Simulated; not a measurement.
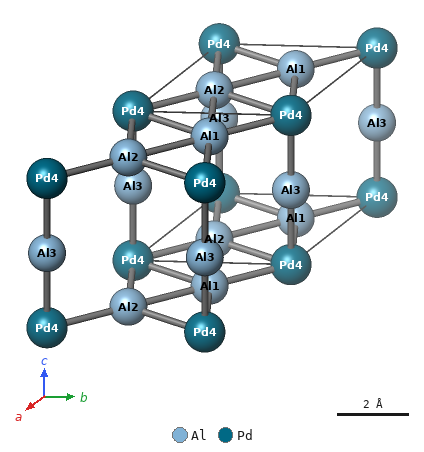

This is the input geometry for a relaxation of crystalline Al3Pd (a generated structure, set up in P6/mmm). A ball-and-stick model of the cell of the calculation, repeated 2 × 1 × 1 with one cell outlined, seen from a free direction.

The calculation used DFT PBE, scalar-relativistic, plane waves, PAW; settings changed.

Input file:
```yaml
crystal:
  lattice:
    - [4.4553824009, 0.0, 0.0]
    - [-2.2276912004, 3.8584743427, 0.0]
    - [0.0, 0.0, 4.886747511]
  atoms:
    - { symbol: Al, position: [0.3333333333, 0.6666666667, 0.0] }
    - { symbol: Al, position: [0.6666666667, 0.3333333333, 0.0] }
    - { symbol: Al, position: [0.0, 0.0, 0.5] }
    - { symbol: Pd, position: [0.0, 0.0, 0.0] }
basis:
  ecutwfc: 420
kpoints:
  mp_grid: { grid: [12, 12, 10] }
hamiltonian:
  xc: pbe
scf:
  occupations: { method: tetrahedron }
  eigensolver: { kind: davidson }
  mixing: { algorithm: broyden, beta: 0.5, ndim: 16 }
output:
  forces: true
  eigenvalues: true
  stress: true
relax:
  adjacent_minimum: "off"
  f_tol: 0.01
  max_steps: 80
  cell: { stress_tol: 0.05 }
```

Launched with:
```bash
dft run input.yaml --threads 1 --pin off --max-ram 2560MiB --backend cpu --events-out ev --progress --plain --runs-dir out
```

> Predict the outcome.

Over 3 accepted moves (5 points after the start) the energy falls by 2.2 meV per atom. All forces vanish by symmetry, so only the cell relaxes. Pressure: 0.20 GPa at the start and 0.00 GPa at the end. The line search rejected the trial step at point 2 of the run. The SCF was repeated once at an unchanged geometry on a basis and grid sized afresh for the cell, which shifted the energy by less than 0.05 meV per atom at most. No atom moves by more than 0.005 Å relative to the cell. Cell: a = b 4.455 → 4.480 Å (+0.6 %), c 4.887 → 4.819 Å (−1.4 %). Volume −0.3 %. Some distances before and after: Al3–Pd4 2.443 → 2.410 Å, Al1–Pd4 2.572 → 2.587 Å, Al1–Al2 2.572 → 2.587 Å. The space group stays P6/mmm (No. 191).

The structure at the end:

```
Al Pd
1.0
     4.48033    0.00000    0.00000
    -2.24017    3.88008    0.00000
     0.00000    0.00000    4.81933
Al Pd
3 1
Direct
  0.33333 0.66667 0.00000
  0.66667 0.33333 0.00000
  0.00000 0.00000 0.50000
  0.00000 0.00000 0.00000
```

The end point in the same view:

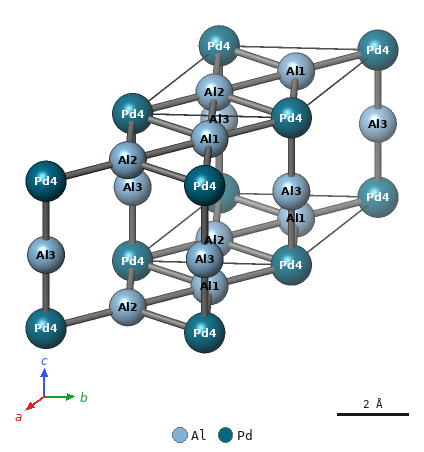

Run time: a run of the calculation behind this (4 atoms in its input) took 41 s (wall time) on one thread of Arm Neoverse V2, with a peak memory of 0.42 GiB. The host was shared with other jobs. The program was a development build.
